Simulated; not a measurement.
W$_{3}$N$_{2}$: single-point calculation

W$_{3}$N$_{2}$ (5 atoms in the cell), set up with DFT, PBE, plane waves, PAW.

The structure was made by a generator, so it may or may not be a known phase.

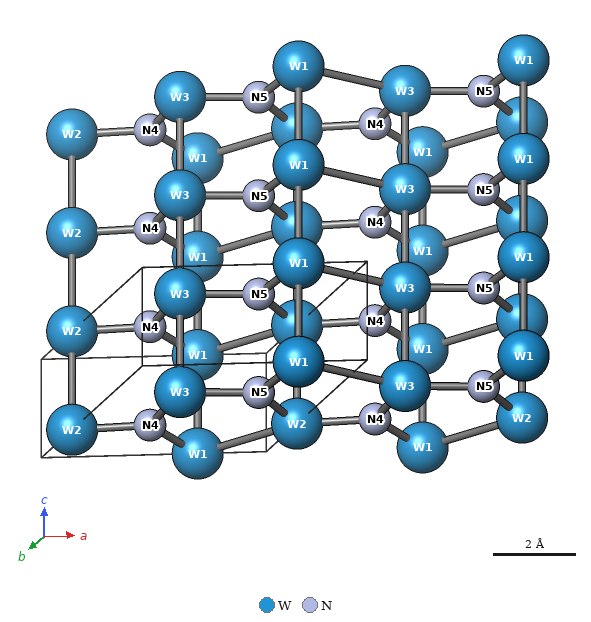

Figure 1. The structure as given in the input (ball-and-stick view of the cell of the calculation, repeated 2 × 1 × 3, seen at an oblique angle; atoms are numbered from 1 in the order of the input). An atom can appear more than once, as a periodic image. Near neighbours in the periodic cell (some may lie outside the picture): W has 2 N at 1.94 Å and 4 W at 2.73 to 2.94 Å; N has 3 W at 1.94 Å.

Input
```yaml
crystal:
  lattice:
    - [5.5563986857, 0.0, 0.0]
    - [-2.7781993429, 4.8119824154, 0.0]
    - [0.0, 0.0, 2.725834292]
  atoms:
    - { symbol: W, position: [0.694895763, 0.0, 0.0] }
    - { symbol: W, position: [0.0, 0.694895763, 0.0] }
    - { symbol: W, position: [0.305104237, 0.305104237, 0.0] }
    - { symbol: "N", position: [0.3333333333, 0.6666666667, 0.0] }
    - { symbol: "N", position: [0.6666666667, 0.3333333333, 0.0] }
basis:
  ecutwfc: 420
kpoints:
  mp_grid: { grid: [12, 12, 14], kspacing: 0.3 }
hamiltonian:
  xc: pbe
scf:
  occupations: { method: gaussian, width: 0.1 }
  max_iter: 50
output:
  forces: true
  eigenvalues: true
  stress: true
```

Launch command:
```bash
dft run input.yaml --threads 1 --pin off --max-ram 2560MiB --backend cpu --events-out ev --progress --plain --runs-dir out
```

The program's output
```
Error: invalid value for `kpoints.mp_grid.kspacing`: mutually exclusive with `grid` — set one or the other
```

What the run reported

```tsv
quantity	value
outcome	refused by the program
space group (tolerance 0.01 Å)	P-62m (189)
hardware	1 thread of Intel Xeon @ 2.50GHz (Skylake/Cascade Lake), 189 GiB of memory available, shared host
```

A setting was made wrong on purpose: a mesh with a zero or a mesh and a spacing (`kpoints.mp_grid.kspacing`). The program refused the input: “invalid value for `kpoints.mp_grid.kspacing`: mutually exclusive with `grid` — set one or the other”

Run time: the run behind this (5 atoms in its input) lasted 0.24 s of wall time on one thread of Intel Xeon at 2.5 GHz (Skylake/Cascade Lake). The machine was shared, so the time is rough. The program was a development build.
